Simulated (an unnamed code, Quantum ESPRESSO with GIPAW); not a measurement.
# From a model of Al₂Si₂O₇ glass to its ²⁷Al spectrum

Aluminosilicate glass of composition Al₆Si₆O₂₁, as a cell of 33 atoms that classical molecular dynamics quenched from the melt and PBE relaxed. GIPAW shieldings (PBE, Quantum ESPRESSO) of its 6 Al atoms became shifts by a line fitted to 7 measured values of crystals (zero: Al³⁺ in water), with a scatter of 4.0 ppm, and field gradients by the unnamed code gave the quadrupolar shapes. The spectrum is drawn for fast spinning at 18.8 T, each atom's line broadened by 5 ppm.

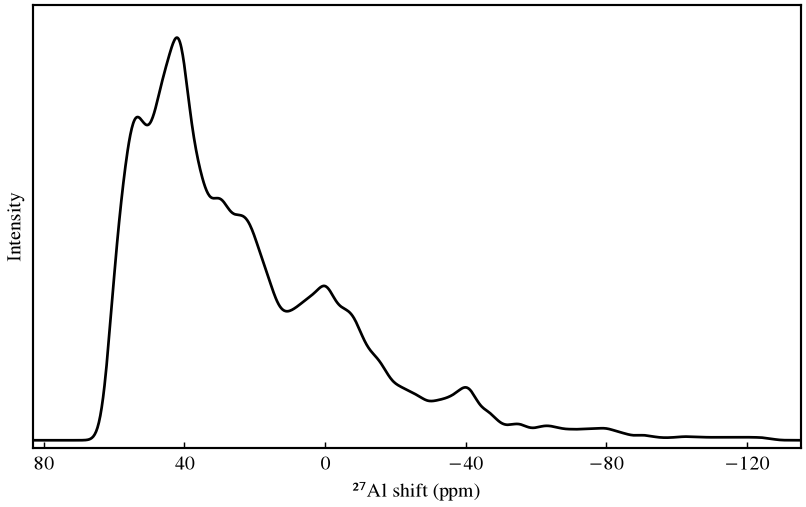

The isotropic shifts run from 68.9 to 50.0 ppm. Each atom has its own shift. A real glass has so many that they merge into a smooth band; with 6 atoms single humps mean little. At 18.8 T the second-order quadrupolar effect moves the lines to the right of these isotropic shifts, by 37 ppm on average, and gives them a tail; both fall with the square of the field.

Unless a measurement is named, the values are calculated.

Wall times in the study that this comes from, which may hold more runs than are used here (PBE, Al2Si2O7, 33 atoms, k-mesh 2×2×2), on shared hosts:

| program | run | cutoff | hardware | wall time |
| --- | --- | --- | --- | --- |
| unnamed code | cell relaxation | 420 eV | 8 threads of Arm Neoverse V1 | 42 s |
| unnamed code | SCF and fields at the nuclei | 420 eV | 8 threads of Arm Neoverse V1 | 9 s |

Each time is that of one step. Some steps read the files of earlier runs, which need not all be listed here.

[This study's Quantum ESPRESSO runs used a patched development version (8.0dev).]
